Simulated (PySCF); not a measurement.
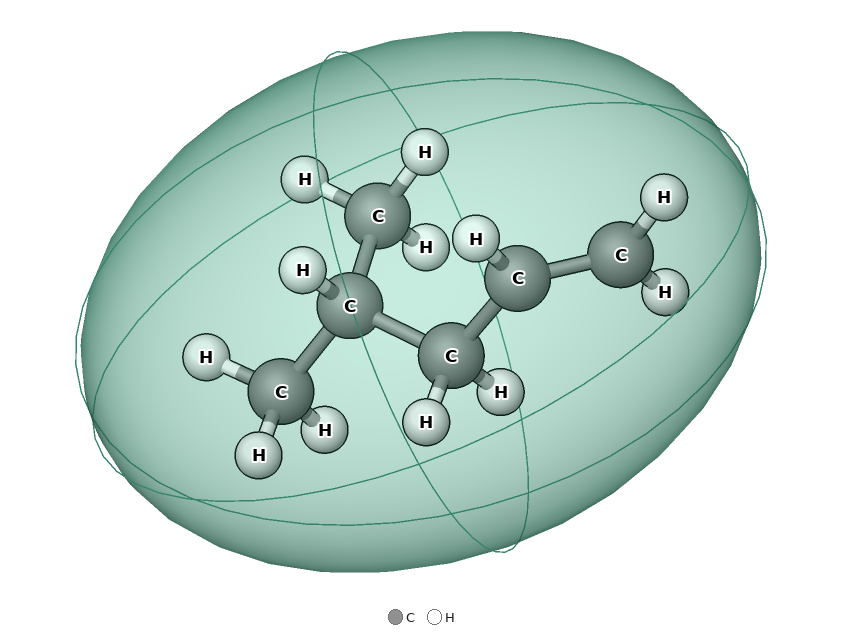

The ellipsoid shows the static dipole polarisability: its half-axes are proportional to the principal values. Computed geometry: PBE0-D3(BJ)/def2-SVP optimisation. No frequency run is at hand to confirm it as a minimum. Level of theory: ωB97X-D/def2-SVPD (PySCF 2.14.0).

Question: How large and how anisotropic is the polarisability?

Answer: Principal values 66.9, 68.4, 91.9 bohr³; mean 75.8 bohr³ (11.23 Å³); anisotropy 24.3 bohr³, so the longest axis is 1.37 times the shortest.

Run time: the TDDFT wB97X-D/def2-SVPD run behind this (18 atoms in its input) took 91 s on one thread of Intel Xeon Platinum 8259CL, with a peak memory of 0.91 GiB. The host was shared with other jobs, which can slow a run.
